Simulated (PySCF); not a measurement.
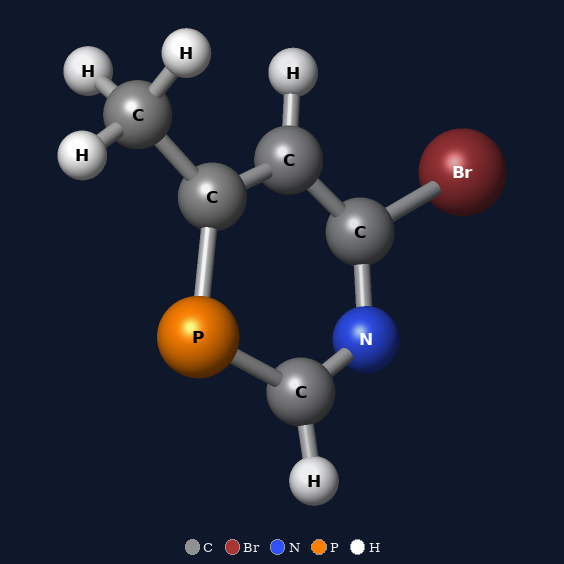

The geometry was computed by an optimisation with GFN2-xTB. No frequency run is at hand to confirm it as a minimum. Level of theory: PBE0/pcSseg-1, gas phase (PySCF 2.14.0).

What does the calculation give?

The species is C5H5BrNP (`Cc1cc(Br)ncp1`).
- dipole moment: 2.76 D
- HOMO energy (Kohn–Sham orbital): −7.30 eV
- LUMO energy (Kohn–Sham orbital): −2.04 eV
- HOMO–LUMO gap: 5.26 eV

The geometry is semi-empirical. Around Br, P such bond lengths and angles can be off by a tenth of an ångström or more and by several degrees, and values that hang on the shape move with them.

Cost: the PBE0/pcSseg-1 NMR shielding run behind this (13 atoms in its input) needed 53 s of wall time on one thread of Arm Neoverse N1, with a peak memory of 0.79 GiB. The host was shared with other jobs, which can slow a run.
